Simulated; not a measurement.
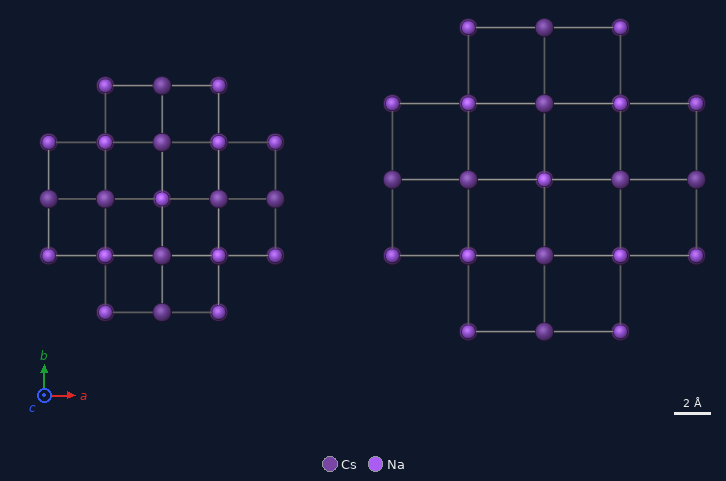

Two geometries of a crystal of CsNa (built on the rock salt_225 type) (coarse preliminary run), drawn at one scale. One is the start of a relaxation, the other its converged end. A ball-and-stick model of the conventional cell (4 times the calculation's cell), seen along the c axis. Lengths and directions refer to the drawn axes.

Computed with DFT PBE, scalar-relativistic, plane waves, PAW. Set-up: plane-wave cutoff 420 eV; k-point mesh 6 × 6 × 6; occupations gaussian; smearing width 0.1 eV; no spin polarisation; cell and atoms relaxed; force threshold 0.04 eV/Å; at most 70 steps.

Which of the two is the end point?

Answer. The right one is the relaxed one. Case: rock salt type (Fm-3m, No. 225). No atom moves by more than 0.005 Å relative to the cell. The volume changes by +141.4 %, with a = b = c 6.454 → 8.657 Å (+34.1 %). Near-neighbour distances that change, for instance: Cs–Na 3.227 → 4.328 Å. The space group stays Fm-3m (No. 225). After 8 accepted moves (10 points after the start) the energy has fallen by 1.711 eV per cell of the calculation. All forces vanish by symmetry, so only the cell relaxes. Pressure: 10.13 GPa at the start and 0.08 GPa at the end. At 2 points the geometry stayed and the basis and grid were re-selected for the new cell (energy shift of 0.139 eV per cell of the calculation at most each time). The run took 16 s on 1 thread of Arm Neoverse V2 (shared host), peak memory 0.4 GiB.
